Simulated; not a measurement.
# Fe2W: a trial structure relaxed

Aim: relax Fe2W from this start, AlB2 type (P6/mmm, No. 191), and see where it ends.

Computed with an electronic-structure code (DFT PBE, scalar-relativistic, plane waves, PAW, unless a step's input says otherwise).

## Step 1: Starting point

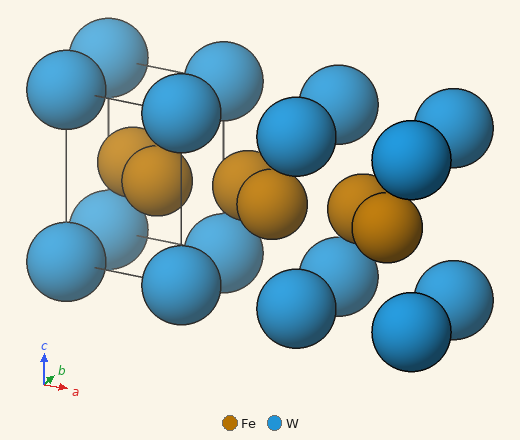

The starting structure, seen slightly off an axis (iron orange, tungsten blue). 3×1×1 cells are drawn. Atoms on the faces are drawn again on the opposite ones.

Coordinates:

```cif
data_structure
_symmetry_space_group_name_H-M 'P6/mmm'
_symmetry_Int_Tables_number 191
_cell_length_a 3.3783
_cell_length_b 3.3783
_cell_length_c 3.6476
_cell_angle_alpha 90.000
_cell_angle_beta 90.000
_cell_angle_gamma 120.000
_cell_volume 36.05
loop_
_atom_site_label
_atom_site_type_symbol
_atom_site_symmetry_multiplicity
_atom_site_Wyckoff_symbol
_atom_site_fract_x
_atom_site_fract_y
_atom_site_fract_z
_atom_site_occupancy
Fe1 Fe 2 d 0.33333 0.66667 0.50000 1
W1 W 1 a 0.00000 0.00000 0.00000 1
```

## Step 2: Probe: one point at the start

Input file input.yaml:

```yaml
crystal:
  lattice:
    - [3.3782620661, 0.0, 0.0]
    - [-1.6891310331, 2.9256607699, 0.0]
    - [0.0, 0.0, 3.6476251545]
  atoms:
    - { symbol: Fe, position: [0.3333333333, 0.6666666667, 0.5], spin: 4.0 }
    - { symbol: Fe, position: [0.6666666667, 0.3333333333, 0.5], spin: 4.0 }
    - { symbol: W, position: [0.0, 0.0, 0.0] }
basis:
  ecutwfc: 420
kpoints:
  mp_grid: { grid: [6, 6, 6] }
hamiltonian:
  xc: pbe
scf:
  occupations: { method: gaussian, width: 0.1 }
  lower_state_search: "off"
output:
  forces: true
  stress: true
  eigenvalues: true
  populations: true
magnetization:
  spin_polarized: true
```

On the command line:

```
$ dft run input.yaml --threads 1 --pin off --max-ram 2560MiB --backend cpu --events-out ev --progress --plain --runs-dir out
```

Log, cut to the lines that bear on the results:

```text
Warning: RAYON_NUM_THREADS=1 ignored (pool sized by the plan → 1); use --threads N
[...]
Pseudopotentials: kind: paw
Pseudopotential: Fe, paw, valence charge 16, recommended cutoff 420 eV (normal), Fe.paw
Pseudopotential: W, paw, valence charge 14, recommended cutoff 420 eV (normal), W.paw
Functional definition: PBE
[...]
Crystal: 3 atoms, lattice volume = 36.052 Å³
Basis set: ecut = 420 eV, 721 PW (Γ), exchange–correlation on 48×48×50 points (8 copies of the dense FFT grid, shifted against one another)
Bands: 33, of which v1, the nominal top of the filled ones, is band 23 counted from 1 (22 counted from 0)
Symmetry: 24 space group operations
Space group: P6/mmm (ITA 191), of the structure as read, at distance tolerance 3.3e-5 Å
Magnetic group: BNS 191.233 (UNI 1463), of the structure as read, at distance tolerance 3.3e-5 Å
k-points: 28 of 216
[...]
WARN: the starting moments were not kept: the SCF closed with an absolute magnetisation of 1.9e-5 μB, where they sum to 8 μB in size (2 sites). That is at most 0.1 of that sum. Measured as dr2_m measures the in/out step, that magnetisation stands 2.3e-10 eV from none, at or under the [...]
Free energy (F): -19342.877861 eV
[...]
E sigma→0 (E₀):  -19342.869244 eV
Entropy (-TS):   -0.017234 eV (-5.745 meV/atom)
Fermi energy:    22.160992 eV
[...]
--- Forces (eV/Å), atoms counted from 1 ---
  atom   1  Fe     0.00000000    -0.00000000     0.00000000
  atom   2  Fe    -0.00000000     0.00000000     0.00000000
  atom   3  W      0.00000000     0.00000000     0.00000000
[...]
--- Stress (GPa, compression-positive) ---
       54.839680       0.000000       0.000000
        0.000000      54.839680       0.000000
        0.000000       0.000000       1.217395
  P = ⅓ Tr σ = 36.9656 GPa (369.656 kbar)
--- Band table (eV; the first three rows and the last of 56) ---
[...]
--- Löwdin populations: 3 sites ---
  site symbol       q [e]    m [muB]
     0     Fe     15.8323    -0.0000
     1     Fe     15.8323    -0.0000
     2      W     13.8898     0.0000
  spilling = 0.009688 (of n_electrons = 46.000000)
```

Wall time 5.6 s (1 thread of Arm Neoverse V2, shared host); peak memory 0.33 GiB.

By site:

```csv
atom,Löwdin electrons
Fe1,15.83
Fe2,15.83
W3,13.89
```

The Löwdin counts miss 0.45 of the 46 electrons, which the atomic orbitals do not span, so they are no charges.

Read-out: pressure 37.0 GPa, largest force 0.00 eV/Å, gap on this mesh none (metal). With stress or forces this large, a rough relaxation on a coarse mesh goes ahead of the careful one.

[end of part 1 of 3]
